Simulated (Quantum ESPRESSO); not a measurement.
# Bands of BN along high-symmetry lines

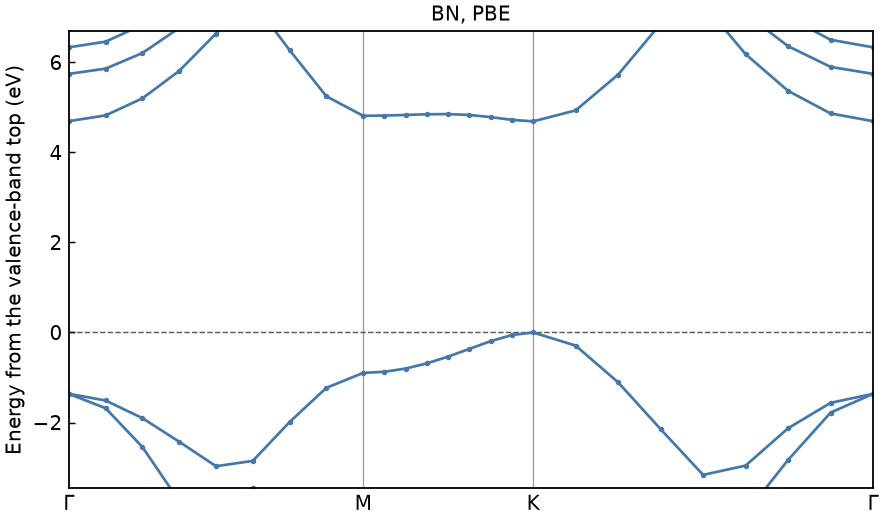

A single layer of BN with a hexagonal cell, flat, a = 2.511 Å in the plane. The plot shows bands taken from a PBE calculation by Quantum ESPRESSO (a plane-wave cutoff of 980 eV). Dots are the computed points. Zero is the top of the valence band.

Both band edges lie at K on this path. The smallest gap on the path, 4.69 eV, is a vertical one to within 0.01 eV. Gaps from PBE tend to fall short of measured ones, often by a third or more.

| point | highest filled (eV) | lowest empty (eV) | difference (eV) |
| --- | --- | --- | --- |
| Γ | −1.36 | 4.69 | 6.06 |
| M | −0.90 | 4.81 | 5.71 |
| K | 0.00 | 4.69 | 4.69 |

Wall times in the study that this comes from, which may hold more runs than are used here (Quantum ESPRESSO's pw.x, PBE, BN, 2 atoms, cutoff 72 Ry), all on 4 MPI ranks of Arm Neoverse V1, shared host:

| run | k-mesh | wall time |
| --- | --- | --- |
| SCF | 15×15×1 | 5.6 s |
| bands at fixed density | – | 3.1 s |

Each time is that of one step. Some steps read the files of earlier runs, which need not all be listed here.

[This study's Quantum ESPRESSO runs used version 7.5.]
